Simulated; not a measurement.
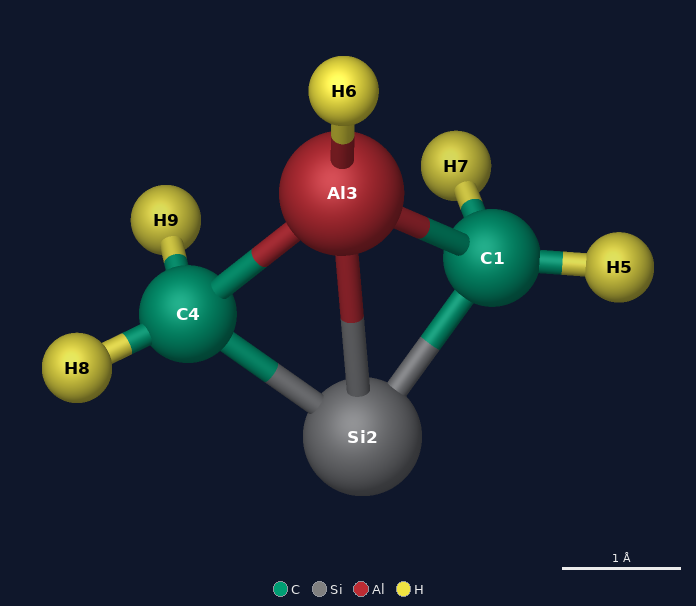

The view is orthographic, and the bar gives the scale. Computed geometry: PBE0-D4/def2-TZVP optimisation. No frequency run is at hand to confirm it as a minimum.

Reconstruct the coordinates (Å) as seen: x to the right, y up, z towards the viewer, origin at the mean of the atomic positions.

```xyz
9
C2H5AlSi
C    1.31  -0.01  -0.42
Si   0.21  -1.53  -0.59
Al   0.03   0.55   0.96
C   -1.28  -0.49  -0.07
H    2.39  -0.09  -0.42
H    0.04   1.42   2.28
H    1.00   0.78  -1.14
H   -2.23  -0.95   0.20
H   -1.47   0.32  -0.81
```

Time and hardware: the PBE0-D4/def2-TZVP run behind this (9 atoms in its input) took 33 s on 2 threads of Arm Neoverse V2. The host was shared, so the time is rough. The program was a development build.
